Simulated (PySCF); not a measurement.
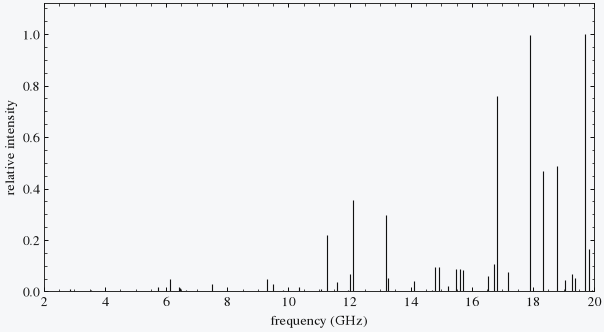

Simulated rotational absorption lines between 2 and 20 GHz at 5 K: rigid rotor with the equilibrium constants and dipole of one optimised conformer (PBE0-D3(BJ)/def2-SVP, PySCF), commonest isotopes; no centrifugal distortion, hyperfine structure, internal rotation or nuclear-spin weights; lines within 1 MHz of each other are summed.

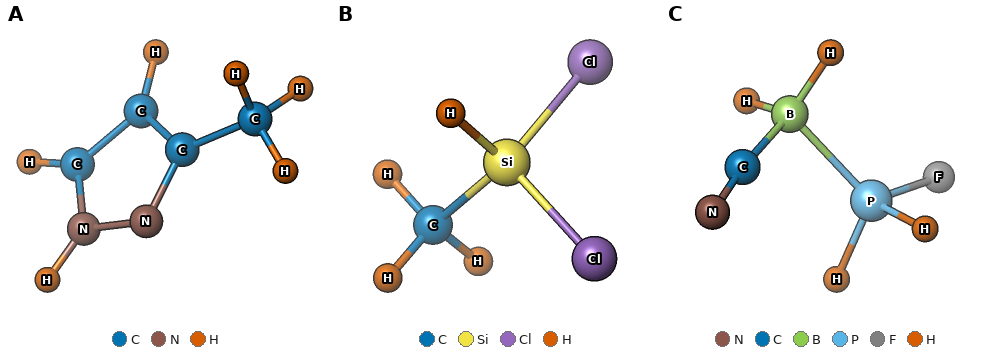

**Which molecule gives this spectrum? The candidates are drawn in the second picture.**

Structure A, C₄H₆N₂ (3-methylpyrazole), SMILES Cc1cc[nH]n1. Rotational constants A, B, C = 8.999, 3.533, 2.578 GHz, |μa|, |μb|, |μc| = 1.77, 0.82, 0.04 D.

Known limits of this run: coarse grid, loose stop and no frequency check, small forces are noise and the end may be a saddle.

Run times: 3 timed runs behind this (PBE0-D3(BJ)/def2-SVP geometry optimisation; inputs of 8 to 12 atoms) took 9.8 to 25 s of wall time each, on one thread of Intel Xeon 6975P-C. The hosts were shared with other jobs.
